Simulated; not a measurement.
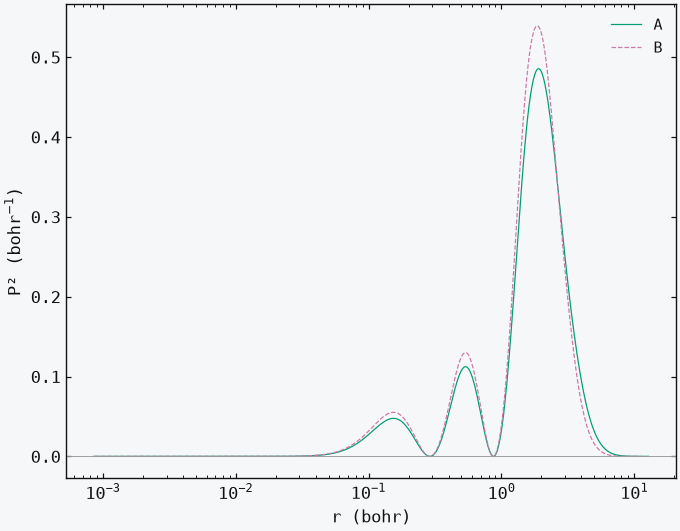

Two charge states of praseodymium were computed: Pr in [Xe] 5d3 6s2; Pr⁺ in [Xe] 5d2 6s2. Theory: scalar-relativistic Kohn-Sham, SCAN, spin-unpolarised, spherical densities, finite nucleus (computed with the in-house radial solver).

The plot shows P² of the 5d orbital in both runs (large components where relativistic).

> Assign A and B.

A is Pr in [Xe] 5d3 6s2 (⟨r⟩ = 2.46 bohr, eigenvalue −5.04 eV); B is Pr⁺ in [Xe] 5d2 6s2 (⟨r⟩ = 2.27 bohr, eigenvalue −12.8 eV). Fewer electrons screen less, so the orbital shrinks.

Time and hardware: of two timed runs behind this, the shorter took 0.12 s of wall time and the longer 0.18 s, on one thread (processor not recorded).
